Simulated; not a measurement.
# Photoemission of amorphous Si3N4, part 5 of 8

Aim: make a small model of amorphous Si3N4 and see how disorder spreads its core levels and valence spectrum.

DFT, PBEsol, plane-wave PAW, scalar-relativistic; PAW set soft_1.

So far. Step 5 (Dynamics at 300 K): Beyond half the shortest lattice vector, 3.9 Å, g(r) counts periodic images.

**6. Relaxing the atoms**

The quenched cell is relaxed to a local minimum.

File input.yaml:

```yaml
crystal:
  lattice:
    - [7.8404173681, 0.0, 0.0]
    - [0.0, 7.8404173681, 0.0]
    - [0.0, 0.0, 7.8404173681]
  atoms:
    - { symbol: Si, position: [0.6170849127, 1.0774033361, 0.8915910252] }
    - { symbol: Si, position: [0.1438575347, 0.8920055306, 0.8792613182] }
    - { symbol: Si, position: [0.3978353345, 0.8312414084, 0.6635469161] }
    - { symbol: Si, position: [0.4414615501, 0.3496406468, 0.05329575] }
    - { symbol: Si, position: [0.3984966708, 0.5560670542, 0.8243485535] }
    - { symbol: Si, position: [0.50717079, 0.7531452387, 0.114036848] }
    - { symbol: Si, position: [0.1146408854, 0.7022331496, 0.1627346219] }
    - { symbol: Si, position: [0.9065908321, 1.0307137367, 0.7082543845] }
    - { symbol: Si, position: [0.4188529149, -0.1088102598, 0.3914037642] }
    - { symbol: Si, position: [0.1465275173, 1.3898220944, 0.3333839882] }
    - { symbol: Si, position: [0.7555273518, 1.2483867809, 0.2665820037] }
    - { symbol: Si, position: [0.4059180692, 0.21406385, 0.4027568906] }
    - { symbol: Si, position: [0.9953986244, 0.4596311235, 1.0118071664] }
    - { symbol: Si, position: [0.2027230429, 0.2539563919, -0.2715915005] }
    - { symbol: Si, position: [0.6130518063, 0.5539452671, 0.4663942518] }
    - { symbol: Si, position: [0.8444402512, 0.4248846619, 0.7384791413] }
    - { symbol: Si, position: [0.8096243961, 0.7477749794, -0.0091211139] }
    - { symbol: Si, position: [0.9231443995, 0.6997766791, 0.4116189108] }
    - { symbol: "N", position: [0.7801058277, 1.1938988398, 0.7610360252] }
    - { symbol: "N", position: [-0.1694348901, 1.0601934657, 0.3641342019] }
    - { symbol: "N", position: [0.4828530465, 0.0160774853, 0.7251385448] }
    - { symbol: "N", position: [0.2732200528, 0.7324781513, 0.810526609] }
    - { symbol: "N", position: [0.2328010162, 1.2920354046, 0.513486334] }
    - { symbol: "N", position: [0.1673450907, 0.9189889534, 0.0943620136] }
    - { symbol: "N", position: [0.1312181036, 0.6143136156, 0.3732217095] }
    - { symbol: "N", position: [0.3293570138, 0.860067818, 0.1811435771] }
    - { symbol: "N", position: [0.5955621383, 0.3397556251, 0.399571186] }
    - { symbol: "N", position: [0.6131734404, 1.2177932755, 1.070968831] }
    - { symbol: "N", position: [0.9303455571, 0.8514363062, -0.1586753374] }
    - { symbol: "N", position: [0.7989959585, 0.5270898458, -0.0723723959] }
    - { symbol: "N", position: [0.6328774932, 0.8773545407, -0.0062598996] }
    - { symbol: "N", position: [0.5727042649, 0.7235530612, 0.332522707] }
    - { symbol: "N", position: [-0.0985325925, 0.7316497717, 0.1927278903] }
    - { symbol: "N", position: [-0.1262523487, 0.9562473837, 0.4833992773] }
    - { symbol: "N", position: [0.4616641272, 0.5651997065, 0.0369136418] }
    - { symbol: "N", position: [0.127353779, 1.0516616533, 0.7284125912] }
    - { symbol: "N", position: [0.3062605714, 0.3130558619, 0.2127528692] }
    - { symbol: "N", position: [0.5103839664, 0.6221999288, 0.6465204725] }
    - { symbol: "N", position: [0.063975544, 0.3915135366, -0.1871462376] }
    - { symbol: "N", position: [0.9493713827, 0.3299531477, 0.2058464147] }
    - { symbol: "N", position: [0.3646783851, 0.3412620023, -0.1482500763] }
    - { symbol: "N", position: [0.8275512849, 0.5421220605, 0.5433727902] }
kpoints:
  mp_grid: { grid: [2, 2, 2] }
scf:
  occupations: { method: fermi_dirac, width: 0.03 }
  n_extra_bands: 29
hamiltonian:
  xc: pbesol
  pseudopotentials: { kind: paw, paw: { folder: soft_1 }, xc_functional: pbe }
output:
  forces: true
relax:
  f_tol: 0.05
  max_steps: 60
```

Launch:

```console
$ dft run input.yaml --threads 8 --pin off --max-ram 23552MiB --backend cpu --events-out ev --progress --plain --runs-dir out
```

Numbers of over 12 decimals in the logs are rounded to 6 here.

The log of the run:

```text
[...]
Crystal: 42 atoms, lattice volume = 481.967 Å³
Basis set: ecut = 420 eV, 9435 PW (Γ), exchange–correlation on 108×108×108 points (8 copies of the dense FFT grid, shifted against one another)
Bands: 125, of which v1, the nominal top of the filled ones, is band 96 counted from 1 (95 counted from 0)
Symmetry: 1 space group operations
[...]
k-points: 8
[...]
SCF iter   1: F=—  HF=-20325.984244 eV  |F-HF|=—  |Δ(HF+E_count)|=         —  Δρ=1.36e-1  dr2=1.03e2  ethr=3.10e-3  ⟨swp⟩=7.0  Hψ=5053  notcnv=0  defer=119
[...]
SCF iter   8: F=-20294.121340 eV  HF=-20294.121345 eV  |F-HF|=5.12e-6  |Δ(HF+E_count)|=   6.78e-5  Δρ=5.44e-5  dr2=2.04e-5  ethr=3.26e-8  ⟨swp⟩=4.0  Hψ=3314  notcnv=0
SCF 1 converged in 8 iterations: F = -20294.121340 eV  dr2 = 2.04e-5
[...]
relax step   1: F+E_penalty+E_count = -20294.12133994 eV  Δ(F+E_penalty+E_count) = +0.000e0 eV  max|allowed force component| = 3.384e0 eV/Å  Δτ_max = 0.0000 Å  (8 SCF iters, dr2 threshold 6.25e-5 eV, accepted)
[...]
SCF iter   6: F=-20295.213410 eV  HF=-20295.213412 eV  |F-HF|=1.31e-6  |Δ(HF+E_count)|=   2.24e-5  Δρ=7.51e-5  dr2=3.11e-5  ethr=5.21e-8  ⟨swp⟩=3.0  Hψ=3850  notcnv=0
SCF 2 converged in 6 iterations: F = -20295.213410 eV  dr2 = 3.11e-5
[...]
relax step   2: F+E_penalty+E_count = -20295.21341031 eV  Δ(F+E_penalty+E_count) = -1.092e0 eV  max|allowed force component| = 1.756e0 eV/Å  Δτ_max = 0.0964 Å  (6 SCF iters, dr2 threshold 1.00e-4 eV, accepted)
SCF iter   1: F=—  HF=-20296.025577 eV  |F-HF|=—  |Δ(HF+E_count)|=         —  Δρ=1.22e-2  dr2=5.08e-1  ethr=2.31e-3  ⟨swp⟩=3.9  Hψ=2410  notcnv=0  defer=186
[...]
SCF iter   6: F=-20295.859522 eV  HF=-20295.859526 eV  |F-HF|=3.70e-6  |Δ(HF+E_count)|=   2.17e-5  Δρ=8.12e-5  dr2=3.47e-5  ethr=5.21e-8  ⟨swp⟩=3.0  Hψ=3815  notcnv=0
SCF 3 converged in 6 iterations: F = -20295.859522 eV  dr2 = 3.47e-5
[...]
relax step   3: F+E_penalty+E_count = -20295.85952219 eV  Δ(F+E_penalty+E_count) = -6.461e-1 eV  max|allowed force component| = 4.669e-1 eV/Å  Δτ_max = 0.0865 Å  (6 SCF iters, dr2 threshold 1.00e-4 eV, accepted)
[... from here on, the SCF cycles and remarks between the steps are left out ...]
relax step   4: F+E_penalty+E_count = -20295.38907304 eV  Δ(F+E_penalty+E_count) = +4.704e-1 eV  max|allowed force component| = 1.560e0 eV/Å  Δτ_max = 0.2000 Å  (8 SCF iters, dr2 threshold 1.54e-5 eV, rejected (line search))
relax step   5: F+E_penalty+E_count = -20295.92382055 eV  Δ(F+E_penalty+E_count) = -6.430e-2 eV  max|allowed force component| = 1.160e-1 eV/Å  Δτ_max = 0.0570 Å  (10 SCF iters, accepted)
relax step   6: F+E_penalty+E_count = -20295.91766783 eV  Δ(F+E_penalty+E_count) = +6.153e-3 eV  max|allowed force component| = 3.588e-1 eV/Å  Δτ_max = 0.1000 Å  (9 SCF iters, rejected (line search))
relax step   7: F+E_penalty+E_count = -20295.93484971 eV  Δ(F+E_penalty+E_count) = -1.103e-2 eV  max|allowed force component| = 8.581e-2 eV/Å  Δτ_max = 0.0486 Å  (8 SCF iters, accepted)
relax step   8: F+E_penalty+E_count = -20295.94425665 eV  Δ(F+E_penalty+E_count) = -9.407e-3 eV  max|allowed force component| = 1.819e-1 eV/Å  Δτ_max = 0.0500 Å  (8 SCF iters, accepted)
relax step   9: F+E_penalty+E_count = -20295.95421198 eV  Δ(F+E_penalty+E_count) = -9.955e-3 eV  max|allowed force component| = 3.004e-1 eV/Å  Δτ_max = 0.0732 Å  (6 SCF iters, dr2 threshold 1.81e-5 eV, accepted)
relax step  10: F+E_penalty+E_count = -20295.96123897 eV  Δ(F+E_penalty+E_count) = -7.027e-3 eV  max|allowed force component| = 6.637e-1 eV/Å  Δτ_max = 0.1092 Å  (6 SCF iters, dr2 threshold 9.03e-5 eV, accepted)
relax step  11: F+E_penalty+E_count = -20295.54308559 eV  Δ(F+E_penalty+E_count) = +4.182e-1 eV  max|allowed force component| = 1.155e0 eV/Å  Δτ_max = 0.1688 Å  (7 SCF iters, dr2 threshold 1.00e-4 eV, rejected (line search))
relax step  12: F+E_penalty+E_count = -20295.94331326 eV  Δ(F+E_penalty+E_count) = +1.793e-2 eV  max|allowed force component| = 6.959e-1 eV/Å  Δτ_max = 0.0834 Å  (11 SCF iters, rejected (line search))
relax step  13: F+E_penalty+E_count = -20296.01867483 eV  Δ(F+E_penalty+E_count) = -5.744e-2 eV  max|allowed force component| = 3.381e-1 eV/Å  Δτ_max = 0.0417 Å  (9 SCF iters, accepted)
relax step  14: F+E_penalty+E_count = -20296.02129971 eV  Δ(F+E_penalty+E_count) = -2.625e-3 eV  max|allowed force component| = 1.611e-1 eV/Å  Δτ_max = 0.0844 Å  (6 SCF iters, dr2 threshold 2.97e-5 eV, accepted)
relax step  15: F+E_penalty+E_count = -20296.03038793 eV  Δ(F+E_penalty+E_count) = -9.088e-3 eV  max|allowed force component| = 1.194e-1 eV/Å  Δτ_max = 0.0402 Å  (6 SCF iters, dr2 threshold 5.89e-6 eV, accepted)
relax step  16: F+E_penalty+E_count = -20296.03188933 eV  Δ(F+E_penalty+E_count) = -1.501e-3 eV  max|allowed force component| = 8.391e-2 eV/Å  Δτ_max = 0.0272 Å  (6 SCF iters, dr2 threshold 3.24e-6 eV, accepted)
relax step  17: F+E_penalty+E_count = -20296.03104025 eV  Δ(F+E_penalty+E_count) = +8.491e-4 eV  max|allowed force component| = 7.638e-2 eV/Å  Δτ_max = 0.0223 Å  (6 SCF iters, dr2 threshold 3.48e-6 eV, rejected (line search))
SCF iter   1: F=—  HF=-20296.034809 eV  |F-HF|=—  |Δ(HF+E_count)|=         —  Δρ=1.44e-3  dr2=6.71e-3  ethr=3.74e-5  ⟨swp⟩=3.0  Hψ=2072  notcnv=0  defer=185
[...]
SCF iter   7: F=-20296.033180 eV  HF=-20296.033180 eV  |F-HF|=5.53e-9  |Δ(HF+E_count)|=   1.55e-7  Δρ=3.20e-6  dr2=5.02e-8  ethr=5.21e-11  ⟨swp⟩=4.1  Hψ=3327  notcnv=0
SCF 18 converged in 7 iterations: F = -20296.033180 eV  dr2 = 5.02e-8
relax step  18: F+E_penalty+E_count = -20296.03318028 eV  Δ(F+E_penalty+E_count) = -1.291e-3 eV  max|allowed force component| = 1.369e-2 eV/Å  Δτ_max = 0.0106 Å  (7 SCF iters, accepted)
SCF converged after 7 iterations
Free energy (F): -20296.033180 eV
[...]
Internal energy: -20296.033073 eV  (E = F + TS)
E sigma→0 (E₀):  -20296.033126 eV
Entropy (-TS):   -0.000108 eV (-0.003 meV/atom)
Fermi energy:    7.546484 eV
[...]
--- Forces (eV/Å), atoms counted from 1 ---
  atom   1  Si     0.00337254     0.00318798     0.00310567
  atom   2  Si     0.00171188    -0.00571732    -0.00143531
  atom   3  Si    -0.00294594    -0.01033184    -0.00156947
  atom   4  Si     0.00028387    -0.00340752    -0.00759113
  atom   5  Si     0.00123915    -0.00228787    -0.00066501
  atom   6  Si     0.00438425     0.00490252    -0.00430737
  atom   7  Si     0.00695734    -0.00363211     0.00143837
  atom   8  Si    -0.00290892     0.00298067     0.00083674
  atom   9  Si     0.00140679    -0.00444545    -0.00052275
  atom  10  Si    -0.00088050     0.00024439    -0.00019853
  atom  11  Si    -0.00307266    -0.00101351    -0.00153271
  atom  12  Si     0.00280507     0.00392412     0.00014245
  atom  13  Si    -0.00296075    -0.00194254     0.00100300
  atom  14  Si     0.00141697     0.00692786    -0.00193425
  atom  15  Si     0.00702937    -0.00527529     0.00181426
  atom  16  Si    -0.00344025     0.00100097    -0.00523636
  atom  17  Si    -0.00855507     0.00141382     0.00155730
  atom  18  Si    -0.00111218    -0.00848555     0.00557130
  atom  19  N      0.00254013    -0.00086065     0.00013647
  atom  20  N      0.00161766    -0.00076700     0.00450075
  atom  21  N      0.00548930     0.00071533    -0.00642514
  atom  22  N     -0.00138816     0.00187395    -0.00385772
  atom  23  N     -0.00644042    -0.00196811     0.01368664
  atom  24  N      0.00503753     0.00257487    -0.00401187
  atom  25  N      0.00031507     0.00297042     0.00194471
  atom  26  N     -0.00409347     0.00137797     0.00461313
  atom  27  N     -0.00371175    -0.00020221    -0.00051598
  atom  28  N     -0.00267329     0.00416761     0.00335646
  atom  29  N     -0.00059826     0.00075536    -0.00372763
  atom  30  N     -0.00914573     0.00896358     0.00851351
  atom  31  N      0.00142053    -0.00677058     0.00422619
  atom  32  N     -0.00088694     0.00622904    -0.00715737
  atom  33  N     -0.01115923     0.00501314     0.00015206
  atom  34  N      0.00287833    -0.00676065     0.00359302
  atom  35  N     -0.00126450    -0.00384706     0.00043511
  atom  36  N      0.00902828     0.01079521     0.00247680
  atom  37  N      0.00149587    -0.00112793    -0.00194522
  atom  38  N      0.00270230     0.00116973     0.00268468
  atom  39  N      0.00922373    -0.00410003    -0.00239133
  atom  40  N     -0.00055569     0.00228734     0.00182498
  atom  41  N     -0.00654410    -0.00293525    -0.00648195
  atom  42  N      0.00214547     0.00238766    -0.00607445
  max |Σ_I F_I| component: 1.64e-4 eV/Å
--- Relaxed structure (18 steps of the walk, 13 accepted, 0 SCFs on fresh bases) ---
  F+E_penalty+E_count = -20296.03318028 eV   max|allowed force component| = 1.369e-2 eV/Å
  atoms:
    - { symbol: Si, position: [0.619292, 1.078945, 0.891540] }
    - { symbol: Si, position: [0.143363, 0.888351, 0.882965] }
    - { symbol: Si, position: [0.411268, 0.840050, 0.666540] }
    - { symbol: Si, position: [0.441985, 0.351992, 0.058694] }
    - { symbol: Si, position: [0.398796, 0.567237, 0.828241] }
    - { symbol: Si, position: [0.510859, 0.761431, 0.131296] }
    - { symbol: Si, position: [0.102633, 0.674485, 0.153920] }
    - { symbol: Si, position: [0.918351, 1.029793, 0.708666] }
    - { symbol: Si, position: [0.414821, -0.084829, 0.389513] }
    - { symbol: Si, position: [0.136339, 1.384277, 0.332890] }
    - { symbol: Si, position: [0.745262, 1.241848, 0.263771] }
    - { symbol: Si, position: [0.410305, 0.222694, 0.390765] }
    - { symbol: Si, position: [0.988755, 0.440473, 1.012681] }
    - { symbol: Si, position: [0.218632, 0.260479, -0.271865] }
    - { symbol: Si, position: [0.611421, 0.565877, 0.476904] }
    - { symbol: Si, position: [0.850090, 0.415614, 0.732397] }
    - { symbol: Si, position: [0.804595, 0.738337, -0.021887] }
    - { symbol: Si, position: [0.922952, 0.693435, 0.404404] }
    - { symbol: N, position: [0.781072, 1.191880, 0.760310] }
    - { symbol: N, position: [-0.184093, 1.044361, 0.362963] }
    - { symbol: N, position: [0.476343, 0.030932, 0.738683] }
    - { symbol: N, position: [0.262798, 0.735527, 0.792679] }
    - { symbol: N, position: [0.233629, 1.292704, 0.511786] }
    - { symbol: N, position: [0.176791, 0.879227, 0.104265] }
    - { symbol: N, position: [0.131965, 0.609351, 0.364149] }
    - { symbol: N, position: [0.340134, 0.889759, 0.180386] }
    - { symbol: N, position: [0.593750, 0.356010, 0.392775] }
    - { symbol: N, position: [0.614527, 1.211185, 1.081079] }
    - { symbol: N, position: [0.929280, 0.851908, -0.159319] }
    - { symbol: N, position: [0.799979, 0.524764, -0.080111] }
    - { symbol: N, position: [0.635321, 0.870475, -0.00952083] }
    - { symbol: N, position: [0.572446, 0.744121, 0.344205] }
    - { symbol: N, position: [-0.115011, 0.716999, 0.187073] }
    - { symbol: N, position: [-0.120774, 0.955116, 0.477355] }
    - { symbol: N, position: [0.459065, 0.572078, 0.043171] }
    - { symbol: N, position: [0.133141, 1.061867, 0.749466] }
    - { symbol: N, position: [0.297150, 0.296845, 0.208599] }
    - { symbol: N, position: [0.519418, 0.634973, 0.660026] }
    - { symbol: N, position: [0.056441, 0.388536, -0.195157] }
    - { symbol: N, position: [0.946097, 0.325079, 0.211759] }
    - { symbol: N, position: [0.382098, 0.347067, -0.155903] }
    - { symbol: N, position: [0.828641, 0.544532, 0.539983] }
```

It took 1.9 min on 8 threads of Arm Neoverse N1, shared host; peak memory 2.4 GiB.

The steps of the relaxation:

| step | energy less that of the first step (eV) | largest force component (eV/Å) |
| --- | --- | --- |
| 1 | 0.0000 | 3.3836 |
| 2 | -1.0921 | 1.7556 |
| 3 | -1.7382 | 0.4669 |
| 4 | -1.2677 | 1.5603 |
| 5 | -1.8025 | 0.1160 |
| 6 | -1.7963 | 0.3588 |
| 7 | -1.8135 | 0.0858 |
| 8 | -1.8229 | 0.1819 |
| 9 | -1.8329 | 0.3004 |
| 10 | -1.8399 | 0.6637 |
| 11 | -1.4217 | 1.1554 |
| 12 | -1.8220 | 0.6959 |
| 13 | -1.8973 | 0.3381 |
| 14 | -1.9000 | 0.1611 |
| 15 | -1.9090 | 0.1194 |
| 16 | -1.9105 | 0.0839 |
| 17 | -1.9097 | 0.0764 |
| 18 | -1.9118 | 0.0137 |

Relaxation steps 4, 6, 11, 12, 17 were tried and not accepted.

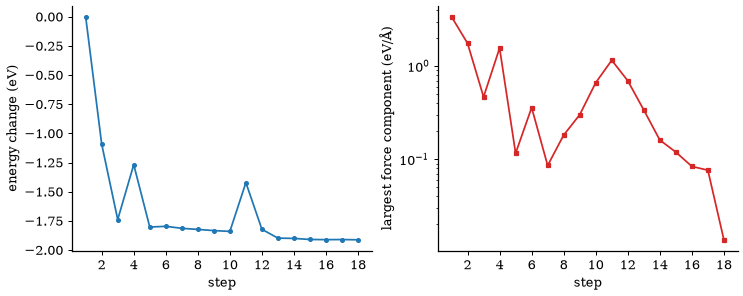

Energy and largest force along the relaxation.

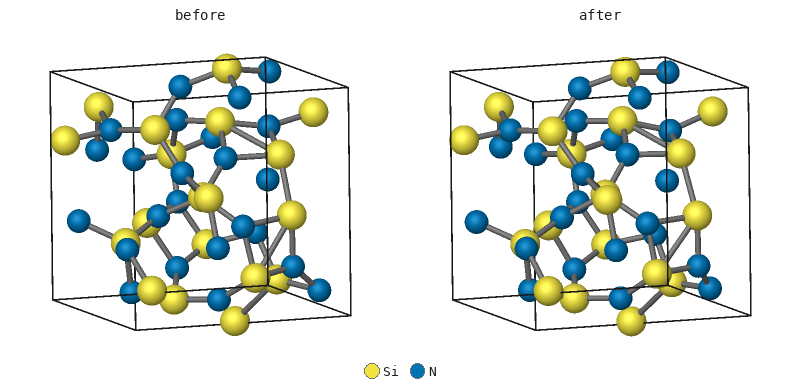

Before and after, at one scale. Bonds to atoms that aren't drawn are left out.

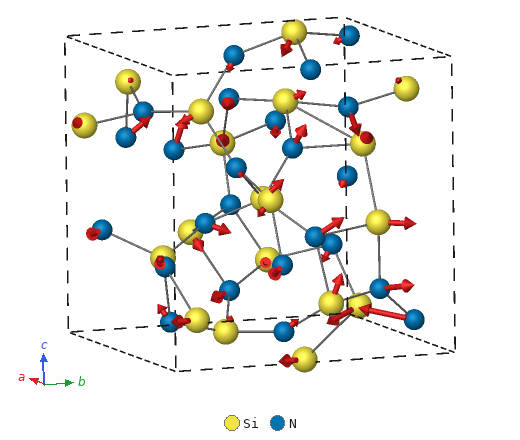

Displacements in the relaxation, exaggerated; the longest in the cell stands for 0.33 Å. Bonds to atoms that aren't drawn are left out. Some periodic images of atoms are drawn too.

The atoms that moved most (Å):

| atom | dx | dy | dz | length |
| --- | --- | --- | --- | --- |
| N24 | 0.074 | -0.312 | 0.078 | 0.330 |
| N26 | 0.084 | 0.233 | -0.006 | 0.248 |
| Si7 | -0.094 | -0.218 | -0.069 | 0.247 |
| Si9 | -0.032 | 0.188 | -0.015 | 0.191 |
| N36 | 0.045 | 0.080 | 0.165 | 0.189 |
| N32 | -0.002 | 0.161 | 0.092 | 0.185 |
| N33 | -0.129 | -0.115 | -0.044 | 0.178 |
| N20 | -0.115 | -0.124 | -0.009 | 0.169 |

Numbers from this step:

- free energy: -20296.0332 eV
- energy at zero smearing: -20296.0331 eV
- Fermi energy: 7.546 eV
- gap by band count: 0.4803 eV

The relaxation ends 46 meV an atom lower, with a largest force component of 0.014 eV/Å.

(Part 5 of 8 ends here.)

[Logs are printed without paths, hosts, clocks, repeated set-up lines and the standing remarks that a program may print on its own settings, such as how far it seeks lower states.]

[Hosts, paths, dates, database ids (printed as entryN), source tags and the programs' standing remarks are cut or masked in the printed files.]

[Maps of the electrostatic potential energy from the program leave out the sawtooth potential of an applied field or a dipole correction, so their vacuum need not be flat; work functions include it.]
